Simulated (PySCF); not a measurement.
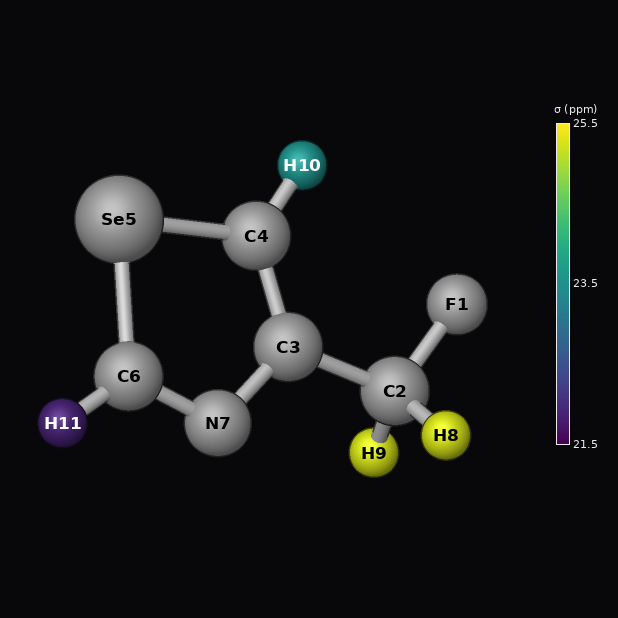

Atoms are coloured by their isotropic NMR shieldings (H only, the others grey). The geometry was computed by an optimisation with PBE0-D3(BJ)/def2-SVP. No frequency run is at hand to confirm it as a minimum. Method: GIAO PBE0/pcSseg-1 NMR shielding, non-relativistic, IEF-PCM methanol (PySCF 2.14.0).

> Which H atom is the most shielded (lowest chemical shift)?

H8, H9 (25.24 to 25.25 ppm).

> Which H atom is the least shielded (highest chemical shift)?

H11 (21.90 ppm).

> How wide is the range of H shifts?

3.35 ppm.

Give the isotropic NMR shieldings of the H atoms atom by atom.

```
atom  σ (ppm)
  H8    25.24
  H9    25.25
 H10    23.54
 H11    21.90
```

Cost: the PBE0/pcSseg-1 NMR shielding run behind this (11 atoms in its input) took 62 s (wall time) on one thread (processor not recorded).
